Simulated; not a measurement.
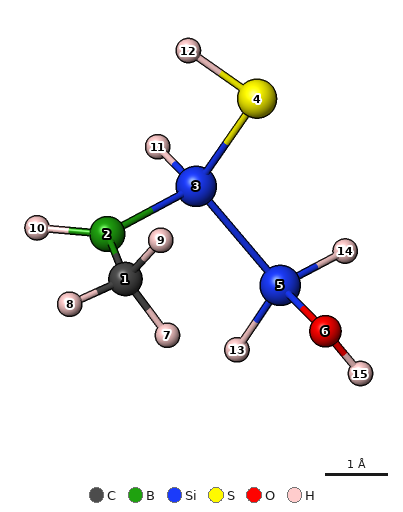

Starting structure of CH9BOSSi2. A ball-and-stick model, seen from a free direction.

The run prepares the start of a later molecular dynamics calculation, from a guessed geometry.

These are results of RKS PBE-D4/STO-3G, not measurements.

The input:
```yaml
crystal:
  periodic: [false, false, false]
  atoms:
    - { symbol: C, position_ang: [0.4562, 0.0111, 2.0947] }
    - { symbol: B, position_ang: [1.1947, -0.5597, 0.8507] }
    - { symbol: Si, position_ang: [0.2637, -0.8493, -0.8553] }
    - { symbol: S, position_ang: [-1.2768, -2.1844, -0.5551] }
    - { symbol: Si, position_ang: [-0.4641, 1.0876, -1.6433] }
    - { symbol: O, position_ang: [-1.615, 1.7559, -0.5277] }
    - { symbol: H, position_ang: [0.0597, 1.0684, 1.8229] }
    - { symbol: H, position_ang: [1.1233, 0.1507, 2.9516] }
    - { symbol: H, position_ang: [-0.4451, -0.584, 2.3805] }
    - { symbol: H, position_ang: [2.3401, -0.8457, 0.9878] }
    - { symbol: H, position_ang: [1.2324, -1.4312, -1.7843] }
    - { symbol: H, position_ang: [-0.4829, -3.2075, -0.0671] }
    - { symbol: H, position_ang: [0.6073, 2.0597, -1.7895] }
    - { symbol: H, position_ang: [-1.1309, 0.8876, -2.9143] }
    - { symbol: H, position_ang: [-1.8843, 2.5899, -0.9223] }
basis:
  gaussian: { orbitals: STO-3G }
hamiltonian:
  xc: pbe
  dispersion: d4
relax:
  f_tol: 0.02
  max_steps: 40
scf:
  lower_state_search: "off"
```

Launched with:
```bash
dft run input.yaml --threads 1 --pin off --max-ram 2048MiB --backend cpu --events-out ev --progress --plain --runs-dir out
```

**What does the optimiser find from here?**

The largest move after the best rigid fit is that of H15, 2.06 Å. Largest moves by element: H 2.06 Å, O 0.95 Å, S 0.52 Å, C 0.48 Å, Si 0.30 Å, B 0.11 Å. Among the contacts that change: Si3–S4 2.061 → 2.150 Å, Si3–Si5 2.214 → 2.291 Å, O6–H15 0.961 → 1.034 Å, Si5–O6 1.737 → 1.774 Å. Bond angles that change, for instance: B2–Si3–Si5 109.6° → 99.2°, B2–Si3–H11 107.2° → 116.3°, C1–B2–Si3 121.6° → 114.5°. Among other motions, groups turn about Si5–O6 by about 85°, Si3–Si5 by about 50°. Over 25 accepted moves (27 points after the start) the energy falls by 64.6 kJ/mol. The largest force component goes from 3.8 to 0.012 eV/Å. The line search rejected the trial steps at points 3, 12 of the run, counted from 0. The run took 78 s on 1 thread of Intel(R) Xeon(R) Platinum 8488C (Sapphire Rapids) (shared host), peak memory 0.19 GiB.

History of the run:

```json
{"step": "0", "E − E(0), kJ/mol": "0.00", "largest force component, eV/Å": "3.7602", "note": ""}
{"step": "1", "E − E(0), kJ/mol": "-33.64", "largest force component, eV/Å": "0.7871", "note": ""}
{"step": "2", "E − E(0), kJ/mol": "-37.32", "largest force component, eV/Å": "0.3488", "note": ""}
{"step": "3", "E − E(0), kJ/mol": "-35.12", "largest force component, eV/Å": "0.6040", "note": "rejected"}
{"step": "4", "E − E(0), kJ/mol": "-39.69", "largest force component, eV/Å": "0.1070", "note": ""}
{"step": "5", "E − E(0), kJ/mol": "-40.11", "largest force component, eV/Å": "0.0825", "note": ""}
{"step": "6", "E − E(0), kJ/mol": "-40.61", "largest force component, eV/Å": "0.0826", "note": ""}
{"step": "7", "E − E(0), kJ/mol": "-41.90", "largest force component, eV/Å": "0.3449", "note": ""}
{"step": "8", "E − E(0), kJ/mol": "-43.50", "largest force component, eV/Å": "0.4255", "note": ""}
{"step": "9", "E − E(0), kJ/mol": "-46.95", "largest force component, eV/Å": "0.5539", "note": ""}
{"step": "10", "E − E(0), kJ/mol": "-49.10", "largest force component, eV/Å": "0.6444", "note": ""}
{"step": "11", "E − E(0), kJ/mol": "-51.72", "largest force component, eV/Å": "0.6100", "note": ""}
{"step": "12", "E − E(0), kJ/mol": "-45.95", "largest force component, eV/Å": "2.5484", "note": "rejected"}
{"step": "13", "E − E(0), kJ/mol": "-55.04", "largest force component, eV/Å": "0.2914", "note": ""}
{"step": "14", "E − E(0), kJ/mol": "-56.69", "largest force component, eV/Å": "0.3728", "note": ""}
{"step": "15", "E − E(0), kJ/mol": "-57.12", "largest force component, eV/Å": "1.2967", "note": ""}
{"step": "16", "E − E(0), kJ/mol": "-60.07", "largest force component, eV/Å": "0.5661", "note": ""}
{"step": "17", "E − E(0), kJ/mol": "-61.23", "largest force component, eV/Å": "0.2848", "note": ""}
{"step": "18", "E − E(0), kJ/mol": "-61.99", "largest force component, eV/Å": "0.4718", "note": ""}
{"step": "19", "E − E(0), kJ/mol": "-62.68", "largest force component, eV/Å": "0.3692", "note": ""}
{"step": "20", "E − E(0), kJ/mol": "-62.87", "largest force component, eV/Å": "0.4824", "note": ""}
{"step": "21", "E − E(0), kJ/mol": "-63.80", "largest force component, eV/Å": "0.1583", "note": ""}
{"step": "22", "E − E(0), kJ/mol": "-64.31", "largest force component, eV/Å": "0.0661", "note": ""}
{"step": "23", "E − E(0), kJ/mol": "-64.42", "largest force component, eV/Å": "0.0814", "note": ""}
{"step": "24", "E − E(0), kJ/mol": "-64.51", "largest force component, eV/Å": "0.0459", "note": ""}
{"step": "25", "E − E(0), kJ/mol": "-64.53", "largest force component, eV/Å": "0.0206", "note": ""}
{"step": "26", "E − E(0), kJ/mol": "-64.54", "largest force component, eV/Å": "0.0292", "note": ""}
{"step": "27", "E − E(0), kJ/mol": "-64.55", "largest force component, eV/Å": "0.0125", "note": ""}
```

The structure at the end:

```xyz
15

C     0.0797    0.1220    1.8259
B     1.1433   -0.4644    0.8799
Si    0.4624   -1.0047   -0.8726
S    -1.0486   -2.5344   -0.8608
Si   -0.6282    0.9245   -1.4518
O    -0.8346    1.9544   -0.0218
H    -0.3282    1.0227    1.1910
H     0.4144    0.4813    2.8133
H    -0.8266   -0.5021    1.9489
H     2.2990   -0.3094    1.0735
H     1.4671   -1.2978   -1.8972
H    -0.2729   -3.4195   -0.1610
H     0.0571    1.7182   -2.4713
H    -1.9973    0.6852   -1.8972
H    -0.0082    2.5732   -0.0694
```

The end point in the same view:

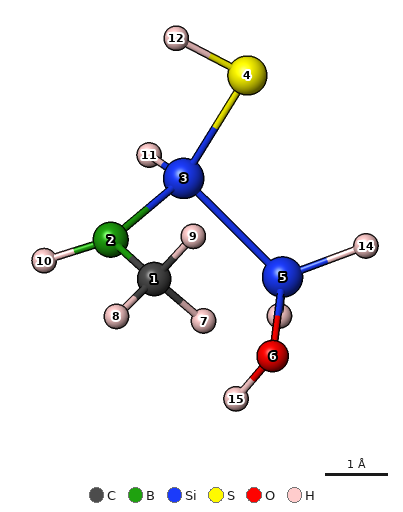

Limits of the set-up: STO-3G is a minimal basis, so the numbers are rough.
